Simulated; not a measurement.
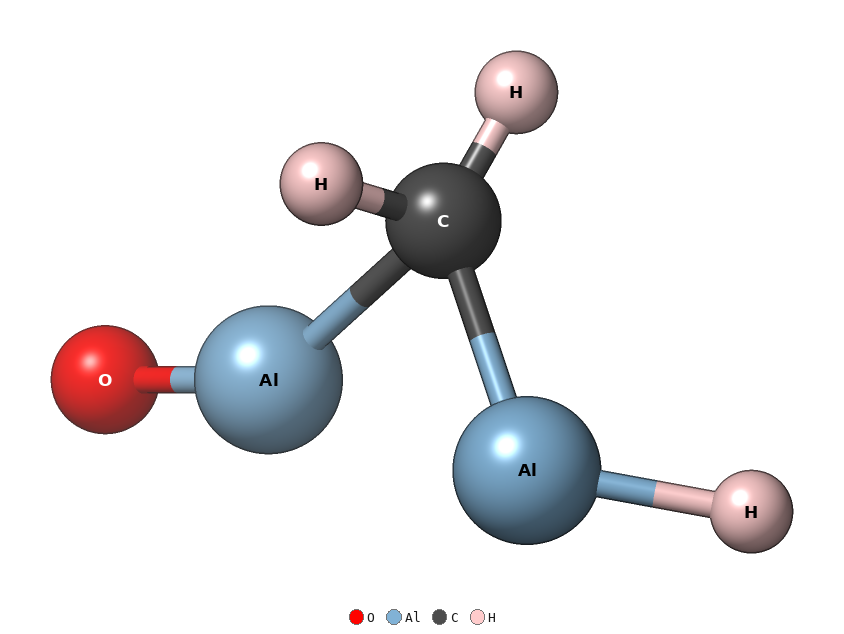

State: charge −1, singlet. The computed structure is the end point of a PBE0-D4/def2-TZVPD optimisation. No frequency run is at hand to confirm it as a minimum. Method: RKS PBE-D4/def2-TZVPPD.

Question: What is the dispersion correction?

Answer: −14.8 kJ/mol.

Run time: a run of the PBE-D4/def2-TZVPPD calculation behind this (7 atoms in its input) needed 3.1 s on 2 threads of Arm Neoverse V2. The host was shared, and the program was a development build.
